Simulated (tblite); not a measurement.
# Run report: CH11NSi4, geometry relaxation (part 1 of 2)

CH11NSi4, computed with GFN2-xTB geometry optimisation, gas phase (tblite 0.8.0).

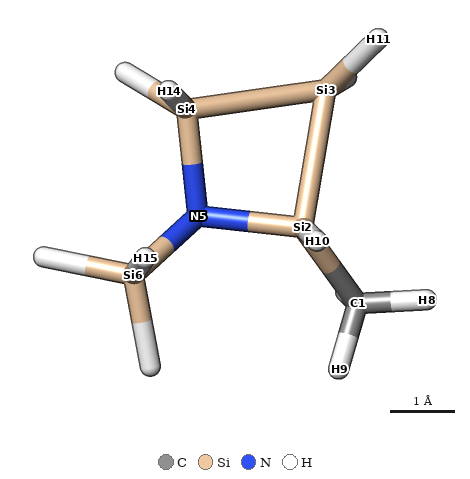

Fig. 1: The structure as given in the input (stick view, seen at a tilt; atoms are numbered from 1 in the order of the input).

**The input**
```
{"job": {"xc": "GFN2-xTB", "basis": "xTB", "kind": "relax"}, "charge": 0, "multiplicity": 1}
C     -2.030200    -0.991100     0.766900
Si    -0.678200    -0.412500    -0.319800
Si    -1.019800     1.710600    -1.104900
Si     1.159000     1.434800    -0.481300
N      0.685200     0.143500     0.545200
Si     1.891700    -1.015400     0.701000
H     -2.264600    -0.264800     1.556900
H     -2.953600    -1.141300     0.201700
H     -1.788100    -1.941400     1.254600
H     -0.329500    -1.360900    -1.399900
H     -1.298600     1.807200    -2.577600
H     -1.875600     2.578300    -0.228000
H      1.716800     2.540600     0.339600
H      2.024000     0.994100    -1.607600
H      2.324900    -1.538800    -0.610000
H      1.373700    -2.124000     1.548100
H      3.056100    -0.406900     1.405300
```

The first line tells a small driver script what to run in tblite; the rest is the geometry in Å.

Launch command:
```bash
OMP_NUM_THREADS=1 python <driver script> task.json out
```

**Output**
```
step      E/eV     max force
  0    -478.20322    2.864
  1    -478.47529    1.278
  2    -478.58514    1.103
  3    -478.65608    1.093
  4    -478.74779    0.837
  5    -478.81661    0.711
  6    -478.88356    0.524
  7    -478.92552    0.501
  8    -478.96045    0.545
  9    -479.00535    0.557
 10    -479.04887    0.462
 11    -479.08454    0.472
 12    -479.11028    0.327
 13    -479.12673    0.321
 14    -479.13930    0.354
 15    -479.15095    0.313
 16    -479.16203    0.262
 17    -479.17370    0.308
 18    -479.18693    0.296
 19    -479.20112    0.307
 20    -479.21113    0.243
 21    -479.21638    0.209
 22    -479.22124    0.176
 23    -479.22638    0.203
 24    -479.23043    0.178
 25    -479.23313    0.146
 26    -479.23505    0.122
 27    -479.23716    0.123
 28    -479.24040    0.176
 29    -479.24477    0.190
 30    -479.24894    0.151
 31    -479.25189    0.132
 32    -479.25434    0.109
 33    -479.25685    0.122
 34    -479.25965    0.133
 35    -479.26224    0.121
 36    -479.26398    0.079
 37    -479.26507    0.086
 38    -479.26609    0.086
 39    -479.26741    0.110
 40    -479.26886    0.099
 41    -479.27006    0.070
 42    -479.27090    0.066
 43    -479.27163    0.052
 44    -479.27242    0.066
 45    -479.27315    0.057
 46    -479.27374    0.058
 47    -479.27424    0.057
 48    -479.27477    0.058
 49    -479.27531    0.066
 50    -479.27576    0.049
 51    -479.27607    0.044
 52    -479.27632    0.038
 53    -479.27656    0.036
 54    -479.27682    0.037
 55    -479.27708    0.033
 56    -479.27734    0.037
 57    -479.27760    0.035
 58    -479.27789    0.042
 59    -479.27815    0.037
 60    -479.27831    0.024
 61    -479.27839    0.022
 62    -479.27845    0.021
 63    -479.27854    0.020
 64    -479.27864    0.023
 65    -479.27874    0.023
 66    -479.27880    0.022
 67    -479.27886    0.023
 68    -479.27894    0.021
 69    -479.27904    0.021
 70    -479.27913    0.026
 71    -479.27920    0.029
 72    -479.27927    0.025
 73    -479.27936    0.024
 74    -479.27949    0.026
 75    -479.27960    0.025
 76    -479.27968    0.019
 77    -479.27973    0.018
 78    -479.27980    0.020
 79    -479.27990    0.028
 80    -479.28001    0.033
 81    -479.28009    0.029
 82    -479.28015    0.021
 83    -479.28022    0.022
 84    -479.28032    0.035
 85    -479.28045    0.043
 86    -479.28057    0.037
 87    -479.28065    0.025
 88    -479.28071    0.020
 89    -479.28076    0.026
 90    -479.28083    0.034
 91    -479.28091    0.036
 92    -479.28101    0.034
 93    -479.28111    0.035
 94    -479.28122    0.035
 95    -479.28129    0.029
 96    -479.28135    0.020
 97    -479.28139    0.017
 98    -479.28144    0.019
 99    -479.28148    0.022
100    -479.28152    0.019
101    -479.28156    0.017
102    -479.28160    0.016
103    -479.28164    0.012
104    -479.28167    0.012
105    -479.28170    0.011
106    -479.28172    0.012
107    -479.28174    0.016
108    -479.28177    0.017
109    -479.28181    0.019
110    -479.28183    0.015
111    -479.28186    0.015
112    -479.28187    0.014
113    -479.28189    0.011
114    -479.28191    0.012
115    -479.28194    0.015
116    -479.28198    0.025
117    -479.28203    0.028
118    -479.28208    0.019
119    -479.28212    0.013
120    -479.28214    0.013
121    -479.28215    0.013
122    -479.28217    0.011
123    -479.28218    0.011
124    -479.28219    0.008
125    -479.28220    0.008
126    -479.28221    0.008
127    -479.28222    0.011
128    -479.28223    0.011
129    -479.28224    0.008
130    -479.28225    0.007
131    -479.28225    0.006
132    -479.28226    0.005
133    -479.28226    0.007
134    -479.28227    0.005
135    -479.28227    0.005
136    -479.28228    0.006
137    -479.28228    0.009
138    -479.28229    0.009
139    -479.28230    0.006
140    -479.28230    0.005
141    -479.28231    0.007
142    -479.28231    0.010
143    -479.28232    0.011
144    -479.28233    0.011
145    -479.28235    0.011
146    -479.28236    0.011
147    -479.28238    0.010
148    -479.28240    0.012
149    -479.28242    0.013
150    -479.28244    0.011
151    -479.28246    0.013
152    -479.28249    0.013
153    -479.28252    0.016
154    -479.28256    0.016
155    -479.28260    0.017
156    -479.28265    0.020
157    -479.28269    0.019
158    -479.28274    0.015
159    -479.28279    0.019
160    -479.28284    0.023
161    -479.28291    0.023
162    -479.28300    0.025
163    -479.28302    0.051
164    -479.28317    0.020
165    -479.28325    0.017
166    -479.28345    0.030
167    -479.28356    0.032
168    -479.28382    0.037
169    -479.28392    0.041
170    -479.28408    0.037
171    -479.28421    0.024
172    -479.28439    0.019
173    -479.28448    0.023
174    -479.28464    0.024
175    -479.28479    0.023
176    -479.28492    0.021
177    -479.28501    0.021
178    -479.28507    0.025
179    -479.28516    0.033
180    -479.28528    0.031
181    -479.28546    0.026
182    -479.28553    0.021
183    -479.28559    0.017
184    -479.28564    0.023
185    -479.28570    0.031
186    -479.28577    0.025
187    -479.28585    0.018
188    -479.28592    0.017
189    -479.28599    0.027
190    -479.28610    0.029
191    -479.28621    0.027
192    -479.28631    0.022
193    -479.28639    0.031
194    -479.28648    0.036
195    -479.28661    0.027
196    -479.28679    0.033
197    -479.28690    0.031
198    -479.28707    0.040
199    -479.28712    0.043
200    -479.28732    0.028
201    -479.28742    0.026
202    -479.28765    0.044
203    -479.28775    0.044
204    -479.28793    0.040
205    -479.28816    0.034
206    -479.28822    0.028
207    -479.28828    0.016
208    -479.28834    0.019
209    -479.28839    0.023
210    -479.28853    0.041
211    -479.28863    0.039
212    -479.28872    0.025
213    -479.28878    0.017
214    -479.28885    0.028
215    -479.28896    0.051
216    -479.28910    0.054
217    -479.28928    0.032
218    -479.28939    0.019
219    -479.28947    0.021
220    -479.28959    0.029
221    -479.28974    0.030
222    -479.28993    0.027
223    -479.29008    0.022
224    -479.29019    0.020
225    -479.29028    0.020
226    -479.29040    0.027
227    -479.29053    0.030
228    -479.29065    0.026
229    -479.29073    0.024
230    -479.29081    0.020
231    -479.29087    0.016
232    -479.29093    0.020
233    -479.29096    0.018
234    -479.29101    0.016
235    -479.29104    0.016
236    -479.29107    0.014
237    -479.29109    0.010
238    -479.29110    0.009
239    -479.29111    0.006
240    -479.29111    0.006
241    -479.29112    0.007
242    -479.29113    0.008
243    -479.29113    0.009
244    -479.29114    0.005
245    -479.29114    0.004
246    -479.29115    0.004
247    -479.29115    0.005
248    -479.29115    0.003
249    -479.29115    0.002
```

**Trajectory as extended XYZ (Å, eV, eV/Å), 12 frames, from step=0 to step=249**
```
17
Properties=species:S:1:pos:R:3:forces:R:3 step=0 energy=-478.20322
C    -2.0302   -0.9911    0.7669   -1.1750  -0.8250   1.2460
Si   -0.6782   -0.4125   -0.3198   -1.5920  -0.4590  -1.4470
Si   -1.0198    1.7106   -1.1049   -0.5600   0.3830  -0.5160
Si    1.1590    1.4348   -0.4813    1.0500   2.5830  -0.6540
N     0.6852    0.1435    0.5452    0.1700   0.2530   0.2080
Si    1.8917   -1.0154    0.7010    1.8490  -1.6520   1.3270
H    -2.2646   -0.2648    1.5569    0.1620  -0.2680  -0.2560
H    -2.9536   -1.1413    0.2017    0.2820  -0.0070   0.0810
H    -1.7881   -1.9414    1.2546   -0.1570   0.2170  -0.0280
H    -0.3295   -1.3609   -1.3999   -0.0330  -0.1050   0.1810
H    -1.2986    1.8072   -2.5776   -0.0620   0.2280   0.6060
H    -1.8756    2.5783   -0.2280    0.2410  -0.1910  -0.5660
H     1.7168    2.5406    0.3396    0.2110  -0.5130  -0.1500
H     2.0240    0.9941   -1.6076   -0.0620   0.1630   0.3980
H     2.3249   -1.5388   -0.6100   -0.0010  -0.0030   0.1720
H     1.3737   -2.1240    1.5481    0.0660   0.3060  -0.3090
H     3.0561   -0.4069    1.4053   -0.3900  -0.1100  -0.2940
17
Properties=species:S:1:pos:R:3:forces:R:3 step=22 energy=-479.22124
C    -2.0817   -1.0794    0.8711    0.0170  -0.0050   0.0400
Si   -0.8543   -0.4354   -0.4289   -0.0230  -0.1480  -0.0390
Si   -1.0245    1.7583   -1.1726    0.0860   0.0720  -0.0200
Si    1.2163    1.6083   -0.5583    0.0270   0.1000   0.0750
N     0.8020   -0.0085    0.0391   -0.0760   0.1030  -0.0340
Si    1.9719   -1.0946    0.7058   -0.0750   0.0780   0.0330
H    -2.2794   -0.3712    1.6697    0.0420   0.0020   0.0000
H    -3.0263   -1.2859    0.3711    0.0460   0.0080   0.0750
H    -1.7395   -2.0082    1.3191    0.0000   0.0350   0.0340
H    -0.7257   -1.5796   -1.3466    0.0020  -0.0210  -0.1600
H    -1.3329    2.0573   -2.5781    0.0040  -0.0310  -0.0470
H    -1.9090    2.6910   -0.4561    0.0000   0.0170   0.0460
H     1.8806    2.3531    0.5215   -0.0770  -0.0190   0.0230
H     2.2356    1.5384   -1.6188   -0.0210  -0.0660  -0.0120
H     2.6341   -1.8077   -0.3809    0.0740  -0.1240  -0.1000
H     1.2689   -2.0157    1.5923   -0.0440  -0.0520   0.0340
H     2.9570   -0.3083    1.4406    0.0160   0.0540   0.0500
17
Properties=species:S:1:pos:R:3:forces:R:3 step=45 energy=-479.27315
C    -1.9605   -1.0650    0.8958    0.0280   0.0050  -0.0190
Si   -0.8891   -0.4642   -0.5517    0.0150   0.0220  -0.0340
Si   -1.0324    1.7665   -1.2183    0.0140   0.0000  -0.0090
Si    1.1835    1.5989   -0.5390   -0.0080   0.0060  -0.0500
N     0.7631   -0.0534   -0.0608   -0.0140   0.0040   0.0270
Si    1.8939   -1.1142    0.7066    0.0410  -0.0310  -0.0250
H    -2.0473   -0.3027    1.6647   -0.0040  -0.0090  -0.0020
H    -2.9613   -1.3059    0.5490    0.0110  -0.0130   0.0360
H    -1.5413   -1.9532    1.3585   -0.0150  -0.0130   0.0010
H    -0.8269   -1.5466   -1.5567   -0.0060   0.0160   0.0530
H    -1.3159    2.0833   -2.6259    0.0060   0.0040  -0.0170
H    -1.9083    2.6974   -0.4838    0.0040  -0.0210  -0.0070
H     1.7290    2.2992    0.6278    0.0060   0.0300   0.0310
H     2.2722    1.5567   -1.5292   -0.0220   0.0040   0.0190
H     2.6346   -1.8808   -0.3011   -0.0160  -0.0210  -0.0260
H     1.1702   -2.0248    1.5950   -0.0240   0.0210  -0.0130
H     2.8294   -0.2792    1.4592   -0.0160  -0.0020   0.0340
17
Properties=species:S:1:pos:R:3:forces:R:3 step=67 energy=-479.27886
C    -1.9275   -1.0645    0.9129   -0.0040   0.0040   0.0010
Si   -0.8879   -0.4524   -0.5551   -0.0120   0.0010   0.0080
Si   -1.0243    1.7712   -1.2474   -0.0120  -0.0200   0.0000
Si    1.1800    1.6180   -0.5329    0.0040   0.0110   0.0140
N     0.7626   -0.0348   -0.0606    0.0010   0.0000   0.0010
Si    1.8718   -1.1276    0.6934    0.0050  -0.0050  -0.0040
H    -1.9984   -0.3073    1.6884    0.0020  -0.0040   0.0010
H    -2.9367   -1.3121    0.5972    0.0030   0.0080  -0.0020
H    -1.4946   -1.9544    1.3609    0.0020   0.0120  -0.0070
H    -0.8226   -1.5579   -1.5311    0.0000   0.0070  -0.0010
H    -1.2873    2.0854   -2.6605    0.0000  -0.0080   0.0000
H    -1.9283    2.6810   -0.5224   -0.0010   0.0060  -0.0110
H     1.6925    2.3389    0.6390   -0.0040  -0.0010   0.0140
H     2.2860    1.5887   -1.5006    0.0060  -0.0040  -0.0090
H     2.5936   -1.8960   -0.3267    0.0060  -0.0020  -0.0090
H     1.1063   -2.0337    1.5505    0.0080  -0.0020   0.0030
H     2.8078   -0.3305    1.4851   -0.0030  -0.0020   0.0020
```

The GFN2-xTB geometry optimisation behind this (17 atoms in its input) needed 1.7 s of wall time on one thread of Arm Neoverse V2. The host was shared with other jobs, which can slow a run.
